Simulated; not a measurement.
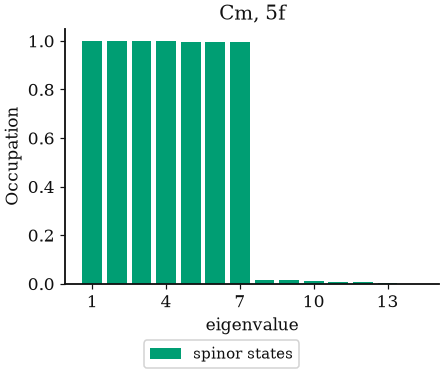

Eigenvalues of the local occupation matrix of the f shell (Löwdin-orthogonalised atomic projectors).

This input was run:

```
crystal:
  lattice:
    - [3.5458539609, 0.0, 0.0]
    - [-1.7729269805, 3.0707996082, 0.0]
    - [0.0, 0.0, 5.6983538857]
  atoms:
    - { symbol: Cm, position: [0.0, 0.0, 0.0], spin: 7.0, spin_axis: [0.0, 0.0, 1.0] }
    - { symbol: F, position: [0.3333333333, 0.6666666667, 0.2460573768] }
    - { symbol: F, position: [0.6666666667, 0.3333333333, 0.7539426232] }
basis:
  ecutwfc: 420
  ecutrho_ratio: 4
kpoints:
  mp_grid: { grid: [5, 5, 3] }
hamiltonian:
  xc: pbe
  hubbard: { sites: [{ species: Cm, l: f, u_eff: 4.0 }] }
scf:
  occupations: { method: gaussian, width: 0.05 }
output:
  forces: true
  stress: true
  eigenvalues: true
  populations: true
  hubbard: { sites: [{ species: Cm, l: f }] }
  write_density: true
  write_potential: true
  elf: true
  volumetric_format: npy
magnetization:
  noncollinear: true
  spin_orbit: true
```

Run as:
```bash
dft run input.yaml --threads 2 --pin off --max-ram 3072MiB --backend cpu --events-out ev --progress --plain --runs-dir out
```

How many states of the shell are filled, counting eigenvalues over 0.6?

Answer. Counting eigenvalues over 0.6 as filled, Cm has 7 filled f states (f⁷); the eigenvalues sum to 7.0.

The run is magnetic, with a net spin moment of 7.7 μB a cell, so time reversal doesn't pair the spinor levels. The run may have settled in a state above the lowest, so this need not be the ground state. The structure was built from a prototype or by substitution, so it need not be a known phase. The k mesh is coarse for this system.

Timing: the PBE+U single point with spin-orbit coupling behind this (3 atoms in its input) took 21 s (wall time) on 2 threads of Arm Neoverse V1, with a peak memory of 0.55 GiB. The host was shared with other jobs. The program was a development build.
